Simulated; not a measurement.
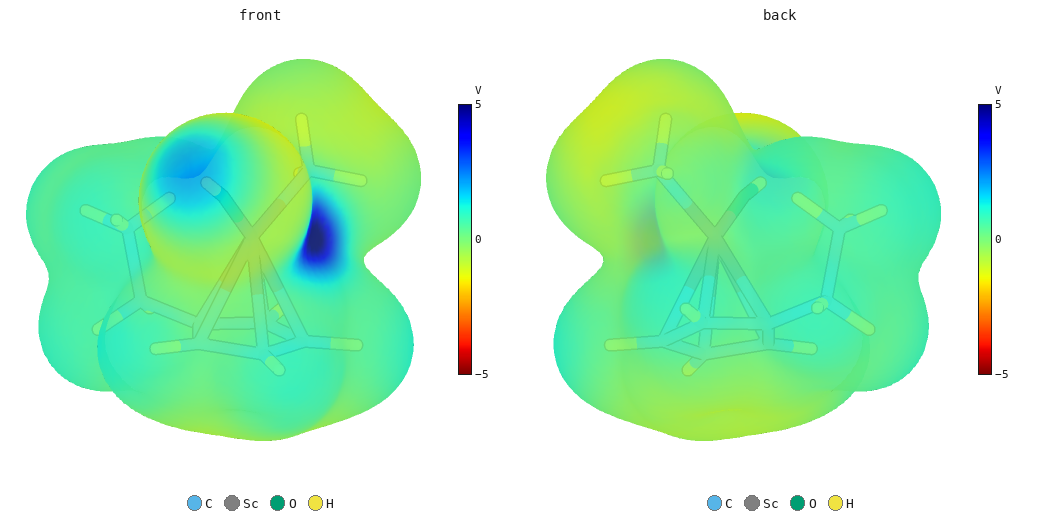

The picture shows: C$_{8}$H$_{13}$OSc (SMILES CC[C]12[CH]3[CH]4[CH]5[CH]1[Sc]4532([CH3])[OH]). The molecular electrostatic potential painted on the density surface at 0.002 e/bohr³, seen from the front and from behind; red is negative and blue positive.

Geometry: PBE0-D4/def2-TZVP.

All numbers below come from RKS PBE0-D4/def2-TZVPP.

The calculation's input:

```
crystal:
  periodic: [false, false, false]
  atoms:
    - {symbol: C, position_ang: [1.110696, -0.906809, -1.811681]}
    - {symbol: C, position_ang: [-0.238049, -1.561440, -1.521260]}
    - {symbol: C, position_ang: [-0.989925, -0.813038, -0.462947]}
    - {symbol: C, position_ang: [-0.917915, -1.038836, 0.929684]}
    - {symbol: C, position_ang: [-1.640483, -0.019764, 1.582893]}
    - {symbol: C, position_ang: [-2.171920, 0.839032, 0.597568]}
    - {symbol: C, position_ang: [-1.770861, 0.349519, -0.663209]}
    - {symbol: Sc, position_ang: [0.276625, 1.083644, 0.460132]}
    - {symbol: C, position_ang: [1.894072, 0.427833, 1.813486]}
    - {symbol: O, position_ang: [0.648317, 2.734576, -0.330015]}
    - {symbol: H, position_ang: [0.982096, 0.118833, -2.179274]}
    - {symbol: H, position_ang: [1.740340, -0.883170, -0.912557]}
    - {symbol: H, position_ang: [1.677859, -1.444833, -2.574669]}
    - {symbol: H, position_ang: [-0.831044, -1.604842, -2.438962]}
    - {symbol: H, position_ang: [-0.081801, -2.594049, -1.198452]}
    - {symbol: H, position_ang: [-0.375509, -1.839714, 1.411194]}
    - {symbol: H, position_ang: [-1.768931, 0.080032, 2.651680]}
    - {symbol: H, position_ang: [-2.784214, 1.712296, 0.773622]}
    - {symbol: H, position_ang: [-2.004606, 0.796721, -1.619945]}
    - {symbol: H, position_ang: [2.153540, -0.636774, 1.776904]}
    - {symbol: H, position_ang: [1.592108, 0.627398, 2.852958]}
    - {symbol: H, position_ang: [2.814836, 0.998793, 1.639596]}
    - {symbol: H, position_ang: [0.684788, 3.574613, -0.776747]}
basis:
  gaussian: {orbitals: def2-TZVPP}
hamiltonian: {xc: pbe0, dispersion: d4}
output: {orbitals: {seedname: orbitals}}
```

Command:

```sh
dft run in.yaml --threads 4 --pin off --events-out ev --progress --plain --max-ram 66560MiB --backend cuda --devices 0, --max-vram 37GiB
```

**Where is the surface potential most negative and most positive?**

The most negative region (about −1.3 V, or −30 kcal/mol for a unit charge) lies over O10, the most positive (about +4.4 V, or +101 kcal/mol for a unit charge) over Sc8. O10 is a likely acceptor of a hydrogen bond.

Timing: the PBE0-D4/def2-TZVPP single point behind this (23 atoms in its input) took 13 s on one NVIDIA H100 GPU, with 4 threads (processor not recorded). The GPU was shared, so the time is rough. The program was a development build.
